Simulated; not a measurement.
# Calculations on CH6N2

**1. Relaxation**

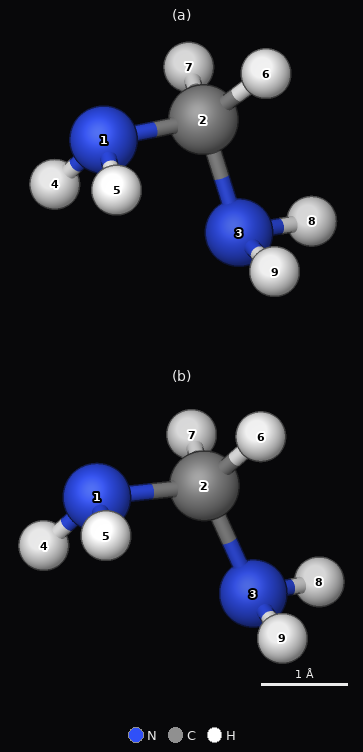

The structure of CH$_{6}$N$_{2}$ before (top) and after (bottom) a relaxation, at one scale.

The picture is a ball-and-stick view, seen at a tilt.

The run was meant to prepare an end point of a later path (torsion) calculation, from a guessed geometry; whether the relaxed structure still is that end point isn't judged here.

All numbers below come from RHF/def2-SVP. (no spin polarisation; force threshold 0.015 eV/Å; at most 40 steps)

> What changed between the two?

Over 6 geometry steps the energy falls by 70.6 kJ/mol. The largest force component goes from 4.7 to 0.011 eV/Å. The largest move after the best rigid fit is that of H5, 0.24 Å. Largest moves by element: H 0.24 Å, N 0.18 Å, C 0.06 Å. Some distances before and after: N1–C2 1.366 → 1.436 Å, N3–H8 1.072 → 1.005 Å, N3–H9 1.053 → 1.006 Å, N1–H4 0.968 → 1.005 Å. Bond angles that change, for instance: N1–C2–N3 101.7° → 113.7°, C2–N3–H8 104.8° → 111.5°, N1–C2–H6 112.2° → 107.4°.

**2. Relaxation**

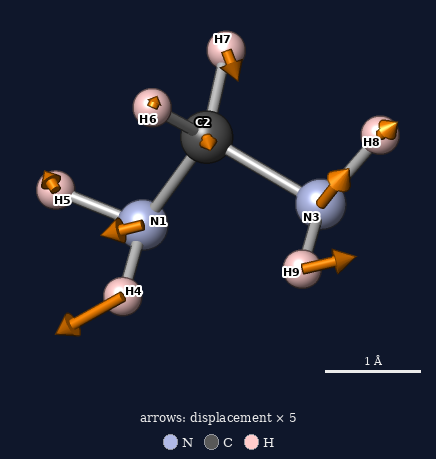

A relaxation of CH$_{6}$N$_{2}$. The starting structure is drawn; orange arrows show the displacements, magnified 5 times. The two geometries are superimposed by the best rigid fit.

Style: ball-and-stick. Shown at a tilt.

The run was meant to prepare an end point of a later path (torsion) calculation, from a guessed geometry; whether the relaxed structure still is that end point isn't judged here.

These are results of RHF/def2-SVP, not measurements. Settings: no spin polarisation; force threshold 0.015 eV/Å; at most 40 steps.

Atoms of which element are displaced furthest, and by how much?

Answer. Hydrogen: up to 0.18 Å, against 0.13 Å for nitrogen.

Describe the change and its energy.

Answer. The atom that moves furthest after the best rigid fit is H4 (0.18 Å). Largest moves by element: H 0.18 Å, N 0.13 Å, C 0.04 Å. Among the contacts that change: N1–C2 1.366 → 1.444 Å, N3–H8 1.072 → 1.004 Å, N3–H9 1.053 → 1.005 Å, N1–H4 0.968 → 1.005 Å. Among the angles between lasting bonds that change: N1–C2–N3 101.7° → 110.5°, C2–N3–H8 104.8° → 110.8°, H8–N3–H9 102.6° → 106.9°. Over 6 geometry steps the energy falls by 57.2 kJ/mol. Largest force component: 3.9 eV/Å at the start, 0.0041 eV/Å at the end. Cost: 7.1 s on 1 thread of Arm Neoverse V1, on a shared host, peak memory 0.11 GiB.

**3. Path**

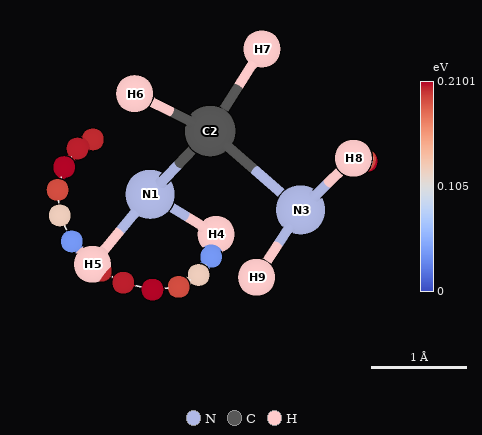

A nudged-elastic-band calculation for CH₆N₂. Images are numbered from 0 (start) to 6 (end). The start is drawn whole; smaller spheres mark the moving atoms (H) in the later images, joined by lines and coloured by the energy of the image relative to the start. A ball-and-stick model, seen from a free direction.

Computed with RHF/def2-SVP. Settings: 5 movable images; climbing image; force threshold 0.05 eV/Å; iteration limit 60; starting path through a guess of the saddle point.

Q: Describe the path and its energy.

A: The motion is a rotation about the N1–C2 bond by about 115°. No bond forms or breaks between the ends. Among the angles between lasting bonds that change up to the highest image: N1–C2–H6 107.4° → 111.3°, N1–C2–N3 113.7° → 110.1°. The highest point, image 4, lies 0.210 eV above the start and 0.008 eV above the end; the end is at +0.202 eV relative to the start. The band is converged. At the top, the vibrational analysis gives one imaginary mode (201i cm⁻¹), as a transition state must have.
